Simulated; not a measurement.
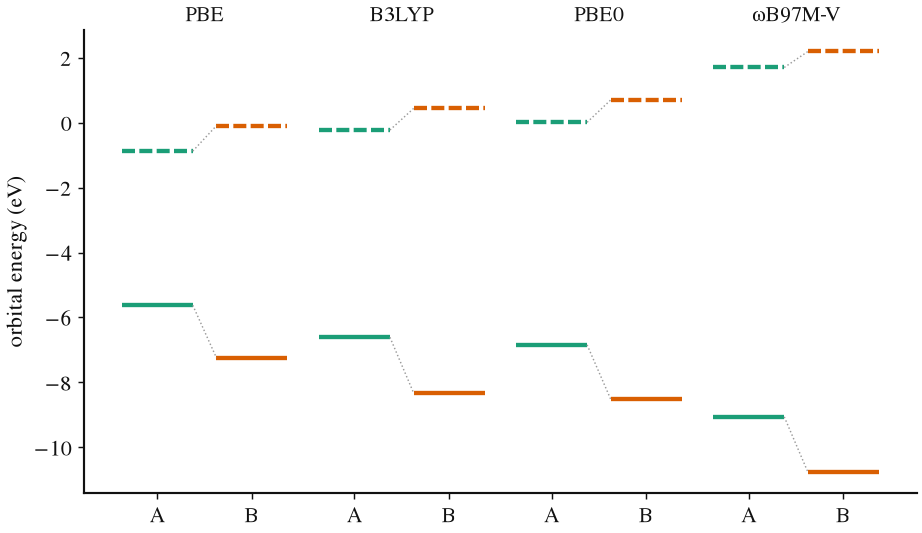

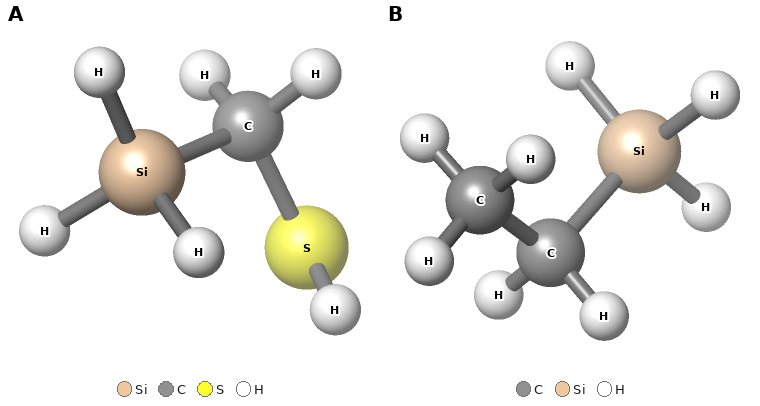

One change: A, CH₆SSi (SMILES [SiH3]CS), becomes B, C₂H₈Si (SMILES CC[SiH3]). SH on C is replaced by CH₃. HOMO (solid) and LUMO (dashed) computed in def2-TZVPP at PBE0-D4/def2-TZVP geometries, both minima by their frequencies, gas phase. Empty levels above zero depend strongly on the basis.

Q: What does the change do to HOMO and LUMO?

A: PBE: the HOMO falls by 1.62 eV, the LUMO rises by 0.78 eV, and the separation goes from 4.75 to 7.15 eV. B3LYP: the HOMO falls by 1.71 eV, the LUMO rises by 0.67 eV, and the separation goes from 6.38 to 8.76 eV. PBE0: the HOMO falls by 1.68 eV, the LUMO rises by 0.69 eV, and the separation goes from 6.85 to 9.22 eV. ωB97M-V: the HOMO falls by 1.70 eV, the LUMO rises by 0.49 eV, and the separation goes from 10.76 to 12.96 eV.

Q: Do the functionals agree on the effect?

A: They agree on the direction for both levels; the HOMO shift lies between −1.71 and −1.62 eV and the LUMO shift between 0.49 and 0.78 eV, while the separations themselves differ by up to 6.0 eV between functionals.
